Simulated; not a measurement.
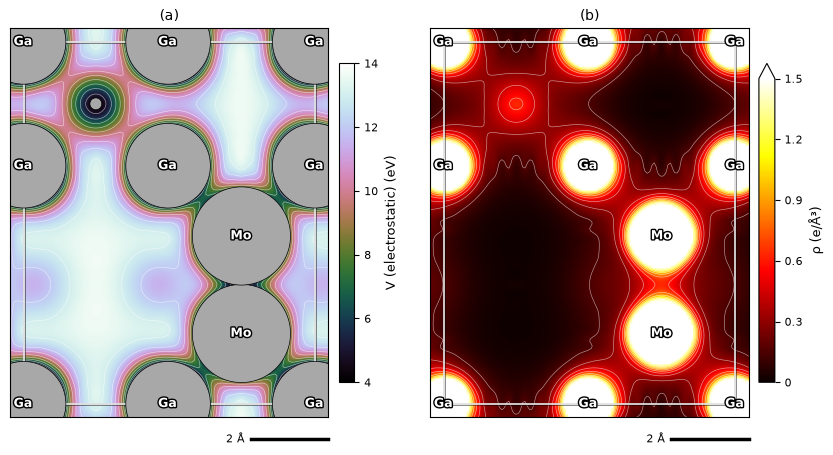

The picture shows: Ga$_{3}$Mo. (a) electrostatic potential energy of an electron; (b) valence charge density (pseudo) on the (11̄0) plane of the conventional cell. Grey discs cover the atomic cores in the potential map.

Space group P4₂/mnm; a generated structure, not necessarily the stable one; changed on purpose from its base cell (volume × 1.03, shape and atoms relaxed); computed pressure about −3 GPa in this cell; computed without spin polarisation.

These are results of DFT PBE, scalar-relativistic, plane waves, PAW, not measurements.

The density is the valence pseudo-density of a PAW calculation; it isn't the true density close to the nuclei.

Input

```
crystal:
  lattice:
    - [6.612121357, 0.0, 0.0]
    - [0.0, 6.612121357, 0.0]
    - [0.0, 0.0, 7.4902837157]
  atoms:
    - { symbol: Ga, position: [0.5, 0.0, 0.5] }
    - { symbol: Ga, position: [0.0, 0.5, 0.5] }
    - { symbol: Ga, position: [0.6704612605, 0.3295387395, 0.7512253498] }
    - { symbol: Ga, position: [0.6704612605, 0.3295387395, 0.2487746502] }
    - { symbol: Ga, position: [0.3295387395, 0.6704612605, 0.2487746502] }
    - { symbol: Ga, position: [0.3295387395, 0.6704612605, 0.7512253498] }
    - { symbol: Ga, position: [0.5, 0.0, 0.0] }
    - { symbol: Ga, position: [0.0, 0.5, 0.0] }
    - { symbol: Ga, position: [0.1704612605, 0.1704612605, 0.2512253498] }
    - { symbol: Ga, position: [0.1704612605, 0.1704612605, 0.7487746502] }
    - { symbol: Ga, position: [0.8295387395, 0.8295387395, 0.2512253498] }
    - { symbol: Ga, position: [0.8295387395, 0.8295387395, 0.7487746502] }
    - { symbol: Mo, position: [0.8649552205, 0.1350447795, 0.5] }
    - { symbol: Mo, position: [0.1350447795, 0.8649552205, 0.5] }
    - { symbol: Mo, position: [0.3649552205, 0.3649552205, 0.0] }
    - { symbol: Mo, position: [0.6350447795, 0.6350447795, 0.0] }
basis:
  ecutwfc: 420
kpoints:
  mp_grid: { grid: [6, 6, 4] }
hamiltonian:
  xc: pbe
scf:
  occupations: { method: gaussian, width: 0.1 }
output:
  forces: true
  stress: true
  eigenvalues: true
  write_density: true
  write_potential: true
  elf: true
  volumetric_format: npy
relax:
  adjacent_minimum: "off"
  f_tol: 0.01
  max_steps: 30
  cell: { stress_tol: 0.1, fix: [volume] }
```

Launched as:

```sh
dft run input.yaml --threads 1 --pin off --max-ram 2560MiB --backend cpu --events-out ev --progress --plain --runs-dir out
```

Below, planes, directions and counts refer to the conventional cell (a = 6.60 Å, b = 6.60 Å, c = 7.51 Å, α = 90.00°, β = 90.00°, γ = 90.00°).

The fields are those of the run's last geometry, not of the input's.

Describe what can be read from this map.

The plane passes through Ga and Mo nuclei.
Mo–Mo (2.52 Å): the density is about 0.63 e/Å³ at the midpoint.
Ga–Mo (2.62 Å): ρ at the midpoint is about 0.37 e/Å³.
Between the atoms the lowest density in this plane is 0.009 e/Å³.
Outside the cores the potential energy rises away from the atoms and is highest about 2.5 Å from the nearest atoms; its zero is arbitrary.

The PBE fixed-volume relaxation behind this (16 atoms in its input) took 10 min on one thread of Intel Xeon at 2.5 GHz (Skylake/Cascade Lake), with a peak memory of 1.2 GiB. The host was shared, and the program was a development build.
